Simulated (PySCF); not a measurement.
# C₄H₈GeSi: a tour of settings

Which settings matter for C₄H₈GeSi (`C=C[SiH2]C#[C][GeH3]`)?

The runs use PySCF 2.14.0, with density-fitted response routines of our own; the level of theory stands in each step. All values are computed, except where a source is named. Atoms are numbered from 0 throughout.

## 1. The molecule as given

14 atoms, charge 0, multiplicity 1; geometry from: GFN2-xTB.

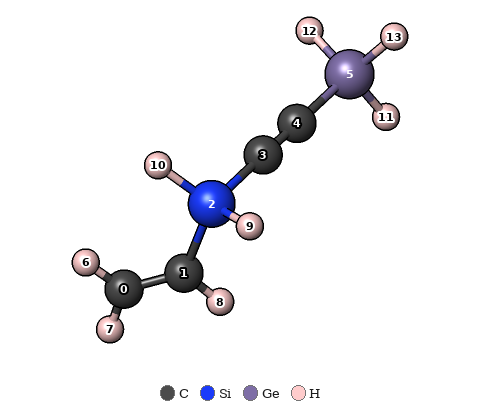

As it starts; carbon dark grey, silicon blue, germanium purple, hydrogen pink, atoms numbered.

## 2. Shielding tensors: PBE0/pcSseg-1

What the job is given:

```
{"job": {"kind": "nmr", "xc": "PBE0", "basis": "pcSseg-1"}, "charge": 0, "multiplicity": 1}
C     -3.221413    -0.309994    -0.174296
C     -2.222958     0.507396     0.118336
Si    -0.896897     1.067997    -1.097087
C      0.746156     0.655604    -0.340231
C      1.813698     0.387060     0.165871
Ge     3.480294    -0.035163     0.954533
H     -3.343972    -0.727256    -1.161397
H     -3.965019    -0.605554     0.551136
H     -2.154491     0.891425     1.129980
H     -0.963354     2.524987    -1.277641
H     -1.021428     0.359945    -2.375431
H      3.392236     0.162026     2.431125
H      3.821436    -1.457755     0.659546
H      4.535035     0.858835     0.393390
```

Method: GIAO PBE0/pcSseg-1 NMR shielding, non-relativistic, gas phase.

Run with:

```console
$ OMP_NUM_THREADS=1 python probes_run.py task.json out
```

This one command runs all jobs of the session in turn.

Log:

```text
coarse grid: 54328 points
cycle   1  E = -2522.7278558651  dE = -2.180e-01  |g| = 9.424e-01  |ddm| = 3.751e+00
cycle   2  E = -2522.6991773178  dE =  2.868e-02  |g| = 9.636e-01  |ddm| = 1.230e+00
cycle   3  E = -2522.8111304814  dE = -1.120e-01  |g| = 1.117e-01  |ddm| = 7.372e-01
cycle   4  E = -2522.8111015851  dE =  2.890e-05  |g| = 1.054e-01  |ddm| = 1.481e-01
cycle   5  E = -2522.8139276273  dE = -2.826e-03  |g| = 9.700e-03  |ddm| = 7.427e-02
cycle   6  E = -2522.8139491040  dE = -2.148e-05  |g| = 4.314e-03  |ddm| = 1.237e-02
cycle   7  E = -2522.8139536966  dE = -4.593e-06  |g| = 1.280e-03  |ddm| = 3.981e-03
final grid: 112776 points
cycle   8  E = -2522.8139671328  dE =  6.722e-07  |g| = 2.072e-03  |ddm| = 2.954e-03
cycle   9  E = -2522.8139649126  dE =  2.220e-06  |g| = 3.596e-03  |ddm| = 4.028e-03
cycle  10  E = -2522.8139682254  dE = -3.313e-06  |g| = 2.825e-04  |ddm| = 2.555e-03
cycle  11  E = -2522.8139682452  dE = -1.979e-08  |g| = 7.318e-05  |ddm| = 2.515e-04
cycle  12  E = -2522.8139682466  dE = -1.439e-09  |g| = 1.145e-05  |ddm| = 6.598e-05
cycle  13  E = -2522.8139682467  dE = -2.501e-11  |g| = 1.029e-06  |ddm| = 9.847e-06
converged SCF energy = -2522.8139682467

GIAO shielding tensors (ppm)
atom      isotropic    diamagn.    paramagn.     s11        s22        s33       span
  0 C       43.498     252.949    -209.451    -81.726     48.771    163.447    245.173
  1 C       47.163     262.258    -215.095    -70.563     37.764    174.288    244.851
  2 Si     418.275     882.823    -464.548    382.848    421.549    450.427     67.579
  3 C       69.881     263.464    -193.583    -32.157    -27.143    268.943    301.100
  4 C       74.150     275.103    -200.952    -21.985    -17.690    262.126    284.111
  5 Ge    1617.559    2754.405   -1136.845   1587.751   1589.540   1675.388     87.637
  6 H       25.514      31.000      -5.486     21.796     25.056     29.690      7.894
  7 H       25.295      28.900      -3.605     22.026     24.805     29.054      7.029
  8 H       25.268      32.885      -7.617     22.762     24.932     28.110      5.349
  9 H       26.960      28.700      -1.740     23.722     25.578     31.581      7.859
 10 H       27.170      30.301      -3.131     24.017     26.007     31.487      7.470
 11 H       27.793      28.366      -0.572     20.852     23.107     39.422     18.570
 12 H       27.796      28.389      -0.593     20.894     23.049     39.445     18.551
 13 H       27.791      27.518       0.273     20.898     22.955     39.521     18.623
```

It took 29 s on 1 thread of Intel Xeon Platinum 8488C, shared host; peak memory 0.87 GiB.

Shifts follow as δ = σ(reference) − σ, with reference shieldings (ppm) from runs at the same level and on the same kind of geometry: 1H TMS 31.72, 13C TMS 186.9, 29Si TMS 349.2, 73Ge GeMe4 1331. The references are single molecules in the gas phase. Atoms listed in one row are averaged.

```tsv
atoms	environment	σ (ppm)	δ (ppm)
C0	terminal =CH2 carbon	43.5	143.4
C1	alkene CH	47.2	139.8
C3	alkyne carbon	69.9	117.0
C4	alkyne carbon	74.2	112.8
H8	hydrogen on an alkene CH	25.27	6.45
H7	hydrogen on a terminal =CH2 carbon	25.30	6.42
H6	hydrogen on a terminal =CH2 carbon	25.51	6.20
H9, H10	hydrogen on a silicon bonded to 2 C	27.07	4.65
H11, H12, H13	hydrogen on a germanium bonded to C	27.79	3.92
Si2	silicon bonded to 2 C, 2 H	418.3	-69.1
Ge5	germanium bonded to C, 3 H	1618	-287
```

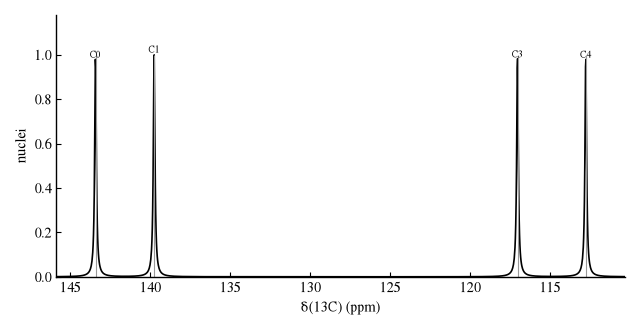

13C lines at the computed shifts, without couplings. Lines are broadened to a width of 0.12 ppm (Lorentzian).

The run also stored atomic charges by several schemes (e):

```tsv
atoms	Mulliken	IAO	Hirshfeld	ESP fit
C0	-0.15	-0.27	-0.08	-0.33
C1	-0.48	-0.42	-0.13	-0.28
Si2	0.73	0.78	0.36	0.50
C3	-0.40	-0.32	-0.15	-0.24
C4	-0.25	-0.28	-0.15	-0.16
Ge5	0.36	0.53	0.34	0.33
```

IAO charges:

C0 -0.27; C1 -0.42; Si2 0.78; C3 -0.32; C4 -0.28; Ge5 0.53; H6 0.14; H7 0.15; H8 0.16; H9 -0.12; H10 -0.12; H11 -0.08; H12 -0.08; H13 -0.08

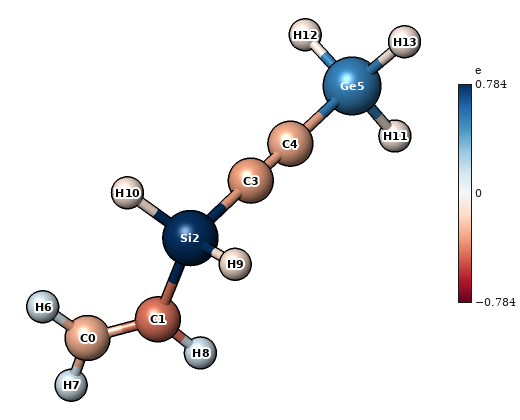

IAO charges, as colours on the atoms.

Mayer bond orders: C0–C1 1.99, C1–Si2 0.90, Si2–C3 0.93, C3–C4 2.69, C4–Ge5 0.81.

Orbitals, density, ELF and potential are computed afterwards from the orbital file.

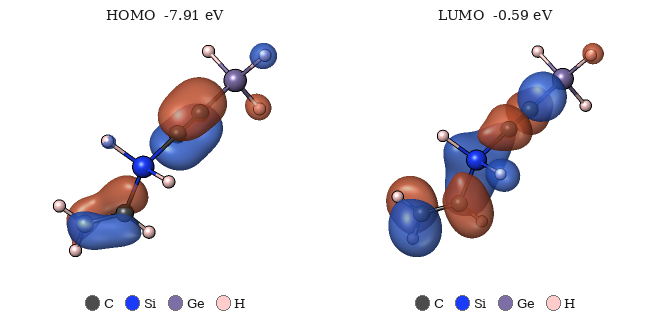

Frontier orbitals at PBE0/pcSseg-1; each surface holds 70 % of the orbital's density, blue and red mark the sign.

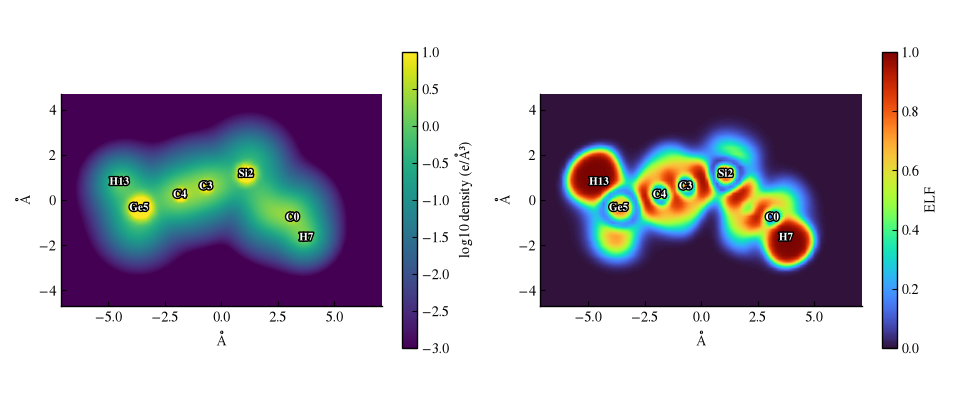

Density (left) and ELF (right) in a plane through or near 7 of the atoms.

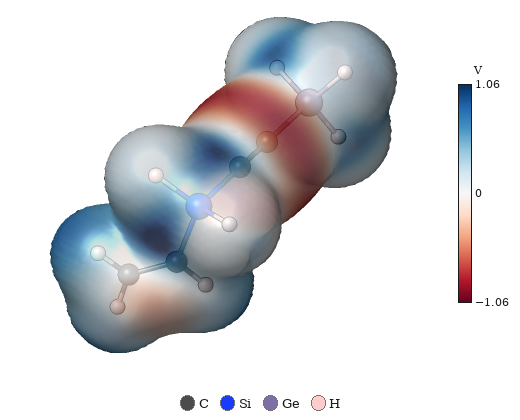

The potential that a unit positive charge feels on the 0.002 e/bohr³ surface, from -0.81 V near C3 to 1.06 V near H11.

## 3. Ultraviolet spectrum: PBE0/def2-SVPD

The job, as its differences from that of step 2:

```diff
@@ -1,2 +1,2 @@
-{"job": {"kind": "nmr", "xc": "PBE0", "basis": "pcSseg-1"}, "charge": 0, "multiplicity": 1}
+{"job": {"kind": "uv", "xc": "PBE0", "basis": "def2-SVPD", "nstates": 6, "ntriplets": 2}, "charge": 0, "multiplicity": 1}
 C     -3.221413    -0.309994    -0.174296
```

Level: TDDFT PBE0/def2-SVPD, vertical, gas phase, core orbitals frozen in the response.

Log:

```text
coarse grid: 54328 points
cycle   1  E = -2522.5447464743  dE = -1.864e-01  |g| = 5.424e-01  |ddm| = 6.308e+00
cycle   2  E = -2522.5287508439  dE =  1.600e-02  |g| = 6.039e-01  |ddm| = 2.146e+00
cycle   3  E = -2522.6015828667  dE = -7.283e-02  |g| = 6.545e-02  |ddm| = 1.097e+00
cycle   4  E = -2522.6018412357  dE = -2.584e-04  |g| = 5.980e-02  |ddm| = 1.978e-01
cycle   5  E = -2522.6027537887  dE = -9.126e-04  |g| = 9.304e-03  |ddm| = 9.697e-02
cycle   6  E = -2522.6027769616  dE = -2.317e-05  |g| = 3.367e-03  |ddm| = 2.956e-02
cycle   7  E = -2522.6027798258  dE = -2.864e-06  |g| = 7.992e-04  |ddm| = 6.045e-03
final grid: 112776 points
cycle   8  E = -2522.6027747703  dE =  1.721e-07  |g| = 1.186e-03  |ddm| = 1.128e-02
cycle   9  E = -2522.6027741329  dE =  6.373e-07  |g| = 1.949e-03  |ddm| = 4.087e-03
cycle  10  E = -2522.6027751485  dE = -1.016e-06  |g| = 1.867e-04  |ddm| = 2.463e-03
cycle  11  E = -2522.6027751581  dE = -9.602e-09  |g| = 4.399e-05  |ddm| = 4.060e-04
cycle  12  E = -2522.6027751586  dE = -5.148e-10  |g| = 8.413e-06  |ddm| = 7.746e-05
converged SCF energy = -2522.6027751586

Static polarisability (au): isotropic 106.832, principal 81.882 90.724 147.890

Singlet excitations
state   eV       nm        f      main configurations
  1   5.7125    217.0   0.00019   H-1->L 0.33, H->L+1 0.21, H-1->L+1 0.18
  2   5.9140    209.6   0.02177   H->L 0.46, H-1->L+1 0.32, H->L+2 0.10
  3   5.9451    208.5   0.00222   H->L+1 0.51, H-1->L 0.26, H-1->L+2 0.10
  4   6.4509    192.2   0.03443   H->L+2 0.34, H->L 0.22, H-3->L 0.13
  5   6.7086    184.8   0.00367   H-1->L+2 0.53, H-1->L 0.27
  6   6.7965    182.4   0.08244   H-2->L 0.45, H-2->L+2 0.22, H-2->L+1 0.11

Triplet excitations (Tamm-Dancoff, eV): 4.3190 4.6825
```

It took 35 s on 1 thread of Intel Xeon Platinum 8488C, shared host; peak memory 0.85 GiB.

The orbitals next to the gap, with their largest atomic shares:

```tsv
orbital	eV	atoms
HOMO−3	-9.24	C1 27 %, Si2 17 %, C0 15 %
HOMO−2	-8.23	C1 31 %, C0 29 %, C3 9 %
HOMO−1	-7.98	C4 36 %, C3 35 %, Si2 7 %
HOMO	-7.91	C4 30 %, C3 30 %, C1 12 %
LUMO	-0.62	C0 26 %, C1 22 %, C4 11 %
LUMO+1	-0.27	C3 26 %, C4 26 %, Si2 14 %
LUMO+2	-0.08	C3 17 %, C4 15 %, Si2 15 %
```

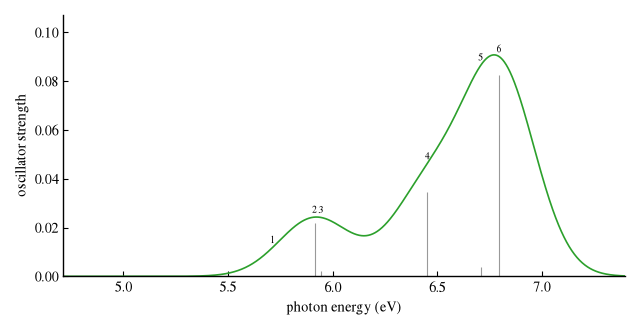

Absorption spectrum from the 6 singlet states computed; above the last one it falls off for lack of states. Lines are broadened to a width of 0.40 eV (Gaussian).

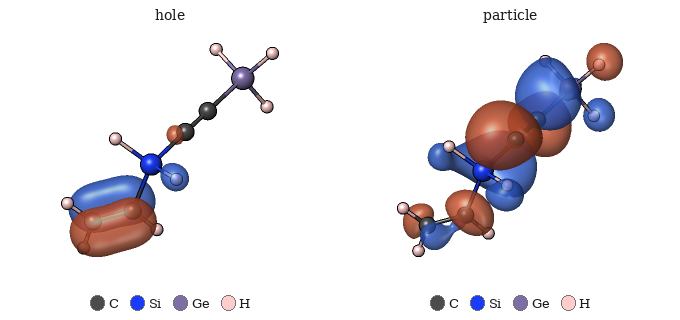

Leading natural transition orbitals of singlet state 6: the electron leaves the hole (left) for the particle orbital (right).

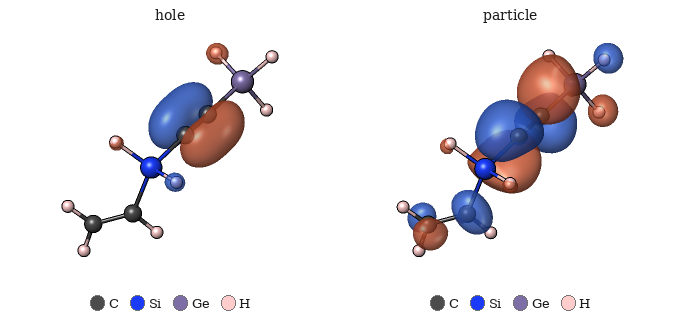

Leading natural transition orbitals of singlet state 1: the electron leaves the hole (left) for the particle orbital (right).

Ground-state properties from the same run:

```tsv
property	computed
dipole moment (D)	0.58
polarisability (Å³)	15.83
HOMO–LUMO gap (eV)	7.29
−ε(HOMO) (eV)	7.91
```

## 4. NMR shieldings: KT2/pcSseg-1

The job, as its differences from that of step 3:

```diff
@@ -1,2 +1,2 @@
-{"job": {"kind": "uv", "xc": "PBE0", "basis": "def2-SVPD", "nstates": 6, "ntriplets": 2}, "charge": 0, "multiplicity": 1}
+{"job": {"kind": "nmr", "xc": "KT2", "basis": "pcSseg-1", "pop": true, "scf": {"aux": "def2-universal-jkfit", "level_shift": 0.1}}, "charge": 0, "multiplicity": 1}
 C     -3.221413    -0.309994    -0.174296
```

With the program's defaults for keys left out, this is: GIAO KT2/pcSseg-1 NMR shielding, non-relativistic, gas phase.

Log:

```text
final grid: 112776 points
cycle   1  E = -2537.2201620219  dE = -2.529e-01  |g| = 7.097e-01  |ddm| = 3.627e+00
cycle   2  E = -2537.1941241252  dE =  2.604e-02  |g| = 7.681e-01  |ddm| = 1.112e+00
cycle   3  E = -2537.2947667976  dE = -1.006e-01  |g| = 7.716e-02  |ddm| = 5.649e-01
cycle   4  E = -2537.2950542376  dE = -2.874e-04  |g| = 6.849e-02  |ddm| = 1.308e-01
cycle   5  E = -2537.2961565683  dE = -1.102e-03  |g| = 1.753e-02  |ddm| = 4.939e-02
cycle   6  E = -2537.2962339197  dE = -7.735e-05  |g| = 3.424e-03  |ddm| = 1.493e-02
cycle   7  E = -2537.2962362983  dE = -2.379e-06  |g| = 1.146e-03  |ddm| = 4.161e-03
cycle   8  E = -2537.2962366032  dE = -3.049e-07  |g| = 4.031e-04  |ddm| = 1.094e-03
cycle   9  E = -2537.2962366435  dE = -4.029e-08  |g| = 9.794e-05  |ddm| = 4.085e-04
cycle  10  E = -2537.2962366460  dE = -2.507e-09  |g| = 2.237e-05  |ddm| = 1.100e-04
cycle  11  E = -2537.2962366461  dE = -1.214e-10  |g| = 1.051e-05  |ddm| = 2.767e-05
level shift removed, Fock matrix diagonalised once more
converged SCF energy = -2537.2962366461

GIAO shielding tensors (ppm)
atom      isotropic    diamagn.    paramagn.     s11        s22        s33       span
  0 C       53.006     253.176    -200.170    -57.085     56.341    159.762    216.847
  1 C       56.367     261.845    -205.478    -46.677     46.774    169.004    215.681
  2 Si     430.368     886.794    -456.426    396.294    432.231    462.580     66.285
  3 C       79.205     261.522    -182.317    -15.881    -10.540    264.038    279.919
  4 C       83.969     273.687    -189.718     -5.016     -0.505    257.427    262.443
  5 Ge    1623.548    2759.189   -1135.641   1587.877   1589.870   1692.897    105.019
  6 H       25.674      31.272      -5.597     22.407     25.116     29.500      7.094
  7 H       25.430      28.908      -3.477     22.400     24.840     29.051      6.650
  8 H       25.441      32.846      -7.404     23.532     24.988     27.805      4.273
  9 H       26.720      28.751      -2.031     23.464     25.395     31.301      7.837
 10 H       27.002      30.440      -3.438     23.878     25.859     31.269      7.391
 11 H       27.607      28.553      -0.946     20.704     23.058     39.058     18.354
 12 H       27.608      28.579      -0.971     20.739     22.998     39.087     18.348
 13 H       27.607      27.669      -0.062     20.749     22.910     39.161     18.412
```

Wall time 25 s (1 thread of Intel Xeon Platinum 8488C, shared host); peak memory 0.68 GiB.

Key values: δ C0 132.6, C1 129.2, C3 106.4, C4 101.6, H7 6.19, H8 6.18 ppm.

[end of part 1 of 2]
